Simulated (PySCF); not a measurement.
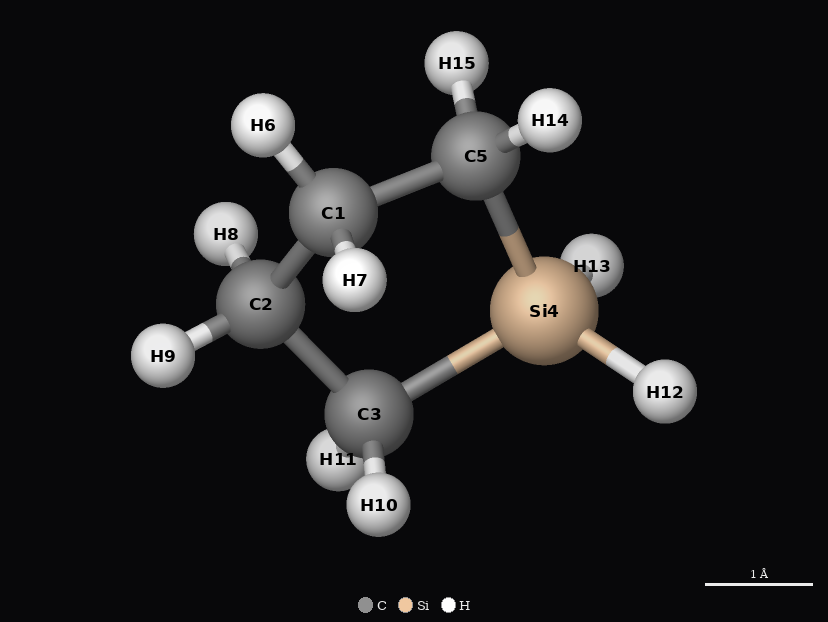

Orthographic view with a scale bar. Computed geometry: PBE0-D3(BJ)/def2-SVP optimisation. No frequency run is at hand to confirm it as a minimum.

Write Cartesian coordinates in Å in the frame of the picture: x to the right, y up, z towards the viewer, origin at the mean of the atomic positions.

```xyz
15
C4H10Si
C   -0.60   0.63   0.98
C   -1.28  -0.23  -0.10
C   -0.27  -1.26  -0.63
Si   1.37  -0.29  -0.64
C    0.73   1.16   0.42
H   -1.26   1.44   1.32
H   -0.41   0.00   1.86
H   -1.61   0.43  -0.92
H   -2.20  -0.71   0.29
H   -0.18  -2.10   0.07
H   -0.56  -1.68  -1.60
H    2.50  -1.04   0.00
H    1.81   0.13  -2.00
H    1.42   1.49   1.20
H    0.55   2.02  -0.24
```

The PBE0-D3(BJ)/def2-SVP geometry optimisation behind this (15 atoms in its input) needed 21 s on one thread (processor not recorded).
